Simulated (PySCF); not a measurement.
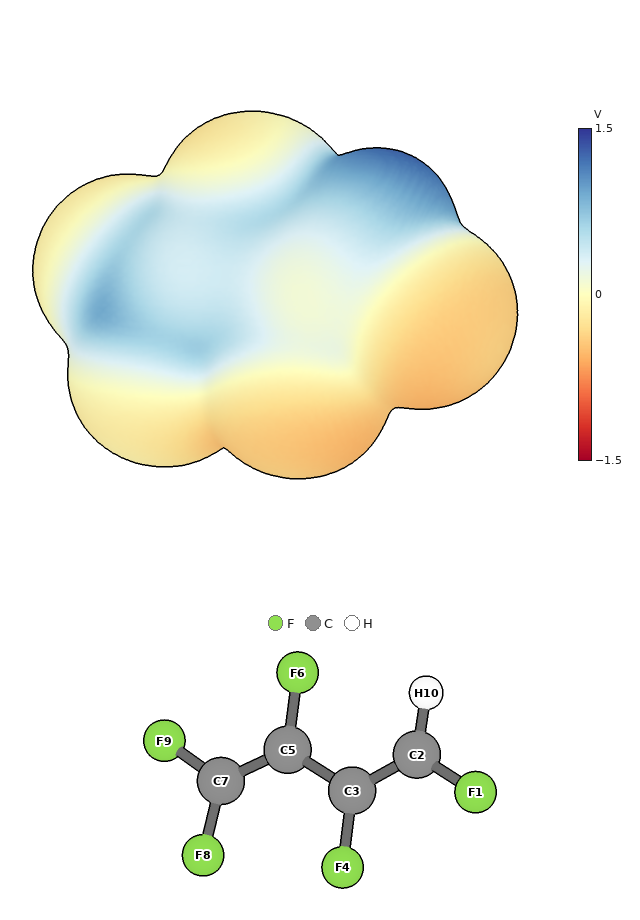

C₄HF₅. The electrostatic potential painted on the density surface at 0.001 e/bohr³, seen at a tilt; the colour scale runs from red (negative) to blue (positive). The bare structure is drawn below in the same view.

Geometry: GFN2-xTB.

All numbers below come from PBE0/pcSseg-1, SCF density, gas phase, non-relativistic (PySCF 2.14.0).

```xyz
10

F     2.9956   -0.2061    0.3077
C     1.8368    0.2073   -0.1877
C     0.6608   -0.2285    0.2744
F     0.5816   -1.1168    1.2728
C    -0.6124    0.2202   -0.2639
F    -0.5237    1.1134   -1.2662
C    -1.8328   -0.1631    0.1334
F    -2.0736   -1.0259    1.0965
F    -2.9541    0.2825   -0.3983
H     1.9308    0.9216   -0.9911
```

> Where is the surface potential most negative and most positive?

The most negative region (about −0.5 V, or −12 kcal/mol for a unit charge) lies over F1 and F4, the most positive (about +1.3 V, or +30 kcal/mol for a unit charge) over H10.

> How polar is the molecule by this calculation?

Its dipole moment is 1.12 D.

Run time: the PBE0/pcSseg-1 NMR shielding run behind this (10 atoms in its input) needed 19 s of wall time on one thread of Arm Neoverse V2, with a peak memory of 0.72 GiB. The host was shared with other jobs.
